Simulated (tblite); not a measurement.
**One shape, several levels: Al2H6O2 (SMILES [OH+]1[AlH2-][OH+][AlH2-]1)**

We compute a comparison of 3 runs (GFN1-xTB, GFN2-xTB, IPEA1-xTB) of Al2H6O2. 

The results are computed with tblite 0.8.0.

16 further runs of the same task are left out: 16 set aside as unsound or not needed.

## Step 1: The system as given

Al2H6O2: 10 atoms, total charge 0, spin state singlet. SMILES: `[OH+]1[AlH2-][OH+][AlH2-]1`. One bond was lengthened or shortened from a relaxed shape.

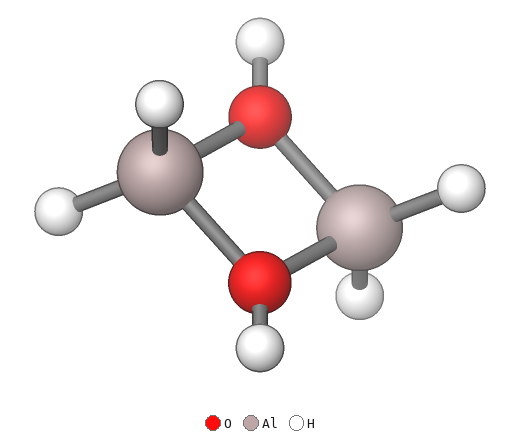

The structure, seen from a chosen angle (oxygen red, aluminium light grey, hydrogen white).

## Step 2: Energy and forces at GFN1-xTB (run 1)

input.xyz reads:

```xyz
10

O     -0.949392     0.389273    -0.309908
Al    -0.480912    -0.701977     1.092922
O      1.204138    -0.490027     0.394272
Al     0.735118     0.598323    -1.010638
H     -1.925330     0.785010    -0.627960
H     -0.984762    -2.132487     0.837462
H     -0.601152     0.062353     2.421982
H      2.053328    -0.832837     0.671232
H      1.240918     2.028853    -0.759368
H      0.853928    -0.171117    -2.336578
```

script.py reads:

```python
"""GFN1-xTB energy and gradient with ASE"""
import json
import numpy as np
from ase.io import read
from tblite.ase import TBLite
from ase.units import kJ, mol as mol_
from ase.units import Debye

system = read("input.xyz")
start = system.get_positions()

system.calc = TBLite(method="GFN1-xTB", accuracy=0.1, spin_polarization=1.0)
print(f"E: {system.get_potential_energy() / (kJ / mol_):.6f} kJ/mol")
print(f"Dipole: {np.linalg.norm(system.get_dipole_moment()) / Debye:.4f} D")
print("Charges:", np.round(system.get_charges(), 4))
print("Forces (eV/angstrom):")
for a, F in zip(system, system.get_forces()):
    print(f"{a.symbol:<2} {F[0]:11.6f} {F[1]:11.6f} {F[2]:11.6f}")
json.dump(dict(energy=system.get_potential_energy(), forces=system.get_forces().tolist(), dipole=system.get_dipole_moment().tolist(), charges=system.get_charges().tolist(),
               symbols=system.get_chemical_symbols(), start=start.tolist(), final=system.positions.tolist()), open("results.json", "w"))
```

Launch:

```console
python script.py
```

Log:

```text
------------------------------------------------------------
  cycle        total energy    energy error   density error
------------------------------------------------------------
      1     -15.18104387668  -1.5238104E+01   3.9432692E-01
      2     -15.36390949238  -1.8286562E-01   1.8133671E-01
      3     -15.37242362878  -8.5141364E-03   5.4140069E-02
      4     -15.37465777821  -2.2341494E-03   2.5389944E-02
      5     -15.37646261097  -1.8048328E-03   2.5024480E-03
      6     -15.37646884241  -6.2314377E-06   7.6669997E-04
      7     -15.37647112140  -2.2789987E-06   1.4371806E-04
      8     -15.37647118994  -6.8533277E-08   4.8445862E-05
      9     -15.37647120016  -1.0227513E-08   3.4393950E-06
     10     -15.37647120007   9.5246477E-11   5.4584249E-06
     11     -15.37647120019  -1.2246026E-10   1.4329216E-07
------------------------------------------------------------

 total:                                   0.022 sec
E: -40370.919581 kJ/mol
Dipole: 0.0717 D
Charges: [-0.5393  0.4895 -0.5593  0.4895  0.3303 -0.1387 -0.1387  0.3441 -0.1387
 -0.1387]
Forces (eV/angstrom):
O    -4.504393    1.825284   -1.458249
Al   -0.301005   -0.293481    0.476853
O     0.755945   -0.303904    0.238099
Al    0.272307    0.303088   -0.485057
H     3.751232   -1.519273    1.221497
H     0.025342    0.126060    0.083565
H    -0.020766   -0.117102   -0.094461
H     0.031808   -0.015504    0.012683
H    -0.028740   -0.124955   -0.084569
H     0.018269    0.119788    0.089639
```

Wall time 1.5 s (1 thread of Intel Xeon at 2.50GHz (Skylake/Cascade Lake), shared host); peak memory 0.091 GiB.

## Step 3: Energy and forces at GFN2-xTB (run 2)

input.xyz is that of step 2.

xtb_job.py reads:

```python
# GFN2-xTB energy and gradient with ASE
import json
import numpy as np
from ase.io import read
from tblite.ase import TBLite
from ase.units import kcal, mol as mol_
from ase.units import Debye

atoms = read("input.xyz")
start = atoms.get_positions()

atoms.calc = TBLite(method="GFN2-xTB", accuracy=0.1)
print(f"E: {atoms.get_potential_energy() / (kcal / mol_):.6f} kcal/mol")
print(f"Dipole: {np.linalg.norm(atoms.get_dipole_moment()) / Debye:.4f} D")
for a, q in zip(atoms, atoms.get_charges()):
    print(f"{a.symbol}{a.index + 1} {q:+.4f}")
print("Forces (eV/angstrom):")
for a, F in zip(atoms, atoms.get_forces()):
    print(f"{a.symbol:<2} {F[0]:11.6f} {F[1]:11.6f} {F[2]:11.6f}")
json.dump(dict(energy=atoms.get_potential_energy(), forces=atoms.get_forces().tolist(), dipole=atoms.get_dipole_moment().tolist(), charges=atoms.get_charges().tolist(),
               symbols=atoms.get_chemical_symbols(), start=start.tolist(), final=atoms.positions.tolist()), open("results.json", "w"))
```

Launch:

```console
python xtb_job.py
```

Log:

```text
------------------------------------------------------------
  cycle        total energy    energy error   density error
------------------------------------------------------------
      1     -13.29312325913  -1.3359944E+01   7.2625108E-01
      2     -13.48420267175  -1.9107941E-01   4.1584542E-01
      3     -13.49986580220  -1.5663130E-02   1.9367452E-01
      4     -13.51707888029  -1.7213078E-02   1.2707724E-01
      5     -13.52814955744  -1.1070677E-02   8.6684762E-03
      6     -13.52829288454  -1.4332710E-04   4.1783173E-03
      7     -13.52829698968  -4.1051389E-06   4.2232787E-03
      8     -13.52831075891  -1.3769234E-05   5.4233225E-04
      9     -13.52831134812  -5.8920635E-07   1.5621413E-04
     10     -13.52831136409  -1.5977580E-08   5.9088576E-05
     11     -13.52831136332   7.7139362E-10   3.2324541E-05
     12     -13.52831136477  -1.4425900E-09   6.3121088E-06
     13     -13.52831136472   4.6931348E-11   5.2455729E-06
     14     -13.52831136477  -4.7267079E-11   1.0043215E-06
------------------------------------------------------------

 total:                                   0.012 sec
E: -8489.143547 kcal/mol
Dipole: 0.1228 D
O1 -0.3712
Al2 +0.4333
O3 -0.3743
Al4 +0.4333
H5 +0.3110
H6 -0.1860
H7 -0.1862
H8 +0.3122
H9 -0.1862
H10 -0.1859
Forces (eV/angstrom):
O    -3.226762    1.304459   -1.047409
Al   -0.071199    0.050988   -0.054752
O    -0.001519    0.003796   -0.005570
Al   -0.097660    0.018711    0.004870
H     3.341412   -1.353615    1.088838
H     0.012213   -0.006030    0.003940
H     0.011137   -0.002719    0.004761
H     0.007744   -0.005299    0.003560
H     0.011250   -0.003731    0.003323
H     0.013385   -0.006560   -0.001562
```

Wall time 1.7 s (1 thread of Intel Xeon at 2.50GHz (Skylake/Cascade Lake), shared host); peak memory 0.087 GiB.

## Step 4: Energy and forces at IPEA1-xTB (run 3)

calc.py reads:

```python
import json
import numpy as np
from ase import Atoms
from ase.units import Bohr
from tblite.ase import TBLite
from ase.units import Hartree
from ase.units import Debye

molecule = Atoms(["O", "Al", "O", "Al", "H", "H", "H", "H", "H", "H"], positions=Bohr * np.array([
    [-1.794091, 0.735619, -0.585641],
    [-0.908792, -1.326544, 2.065323],
    [2.275491, -0.926017, 0.745066],
    [1.389172, 1.130667, -1.909829],
    [-3.638346, 1.483454, -1.186672],
    [-1.860930, -4.029816, 1.582574],
    [-1.136013, 0.117830, 4.576883],
    [3.880228, -1.573834, 1.268445],
    [2.344995, 3.833977, -1.434998],
    [1.613690, -0.323364, -4.415492],
]))
start = molecule.get_positions()

molecule.calc = TBLite(
    method="IPEA1-xTB",
    multiplicity=1,
    accuracy=0.1,
    spin_polarization=1.0,
    verbosity=0,
)
print(f"Energy: {molecule.get_potential_energy() / Hartree:.6f} Eh")
print(f"Dipole: {np.linalg.norm(molecule.get_dipole_moment()) / Debye:.4f} D")
for a, q in zip(molecule, molecule.get_charges()):
    print(f"{a.symbol}{a.index + 1} {q:+.4f}")
print("Forces (eV/angstrom):")
for a, F in zip(molecule, molecule.get_forces()):
    print(f"{a.symbol:<2} {F[0]:11.6f} {F[1]:11.6f} {F[2]:11.6f}")
json.dump(dict(energy=molecule.get_potential_energy(), forces=molecule.get_forces().tolist(), dipole=molecule.get_dipole_moment().tolist(), charges=molecule.get_charges().tolist(),
               symbols=molecule.get_chemical_symbols(), start=start.tolist(), final=molecule.positions.tolist()), open("results.json", "w"))
```

Launch:

```console
python calc.py
```

Log:

```text
Energy: -15.628802 Eh
Dipole: 0.0421 D
O1 -0.3185
Al2 +0.3042
O3 -0.3291
Al4 +0.3042
H5 +0.2239
H6 -0.1025
H7 -0.1025
H8 +0.2252
H9 -0.1024
H10 -0.1024
Forces (eV/angstrom):
O    -5.124177    2.074771   -1.658810
Al   -0.463849   -0.462912    0.752110
O     0.174855   -0.066489    0.047106
Al    0.429817    0.474851   -0.761065
H     4.812835   -1.949374    1.566994
H     0.081659    0.425829    0.285615
H    -0.067296   -0.404496   -0.316113
H     0.179882   -0.076056    0.061961
H    -0.087171   -0.424497   -0.286665
H     0.063444    0.408374    0.308867
```

Run time: 0.45 s. Hardware: 1 thread of Intel Xeon at 2.50GHz (Skylake/Cascade Lake), shared host.

## Step 5: Overview of the runs

| run | level | spin polarization | energy (Eh) | dipole moment (D) | largest force (eV/Å) | wall time |
| --- | --- | --- | --- | --- | --- | --- |
| 1 | GFN1-xTB | 1 | -15.376471 | 0.07 | 5.074 | 1.5 s |
| 2 | GFN2-xTB | – | -13.528311 | 0.12 | 3.766 | 1.7 s |
| 3 | IPEA1-xTB | 1 | -15.628802 | 0.04 | 5.772 | 0.45 s |

## Step 6: Results

| quantity | value |
| --- | --- |
| run 3: total energy | -15.62880 Eh |
| run 3: dipole moment | 0.04 D |
| run 3: largest force on an atom | 5.772 eV/Å |

In words: The dipole moment (its size) runs from 0.04 D (IPEA1-xTB) to 0.12 D (GFN2-xTB). The two dipoles point in opposite directions. Force-field and semi-empirical energies have zeros of their own, so their totals don't compare. All runs together took 3.6 s, the longest 1.7 s.
